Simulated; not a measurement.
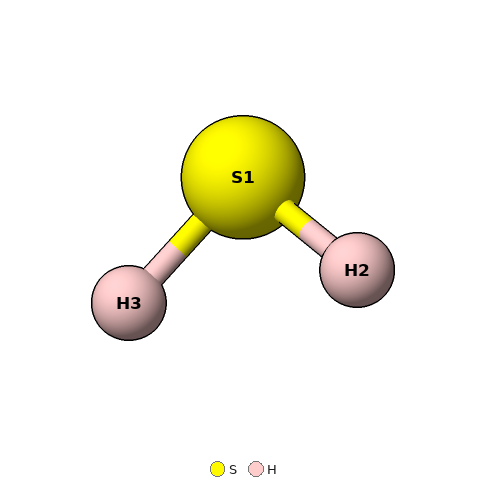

The geometry was computed by an optimisation with PBE0-D4/def2-TZVP. No frequency run is at hand to confirm it as a minimum.

**Describe the coordination of atom 1.**

S1 has 2 neighbours (H2 at 1.34, H3 at 1.34 Å); the arrangement is bent.

The PBE0-D4/def2-TZVP relaxation behind this (3 atoms in its input) took 0.35 s (wall time) on 4 threads of Intel Xeon 6975P-C. The host was shared, and the program was a development build.
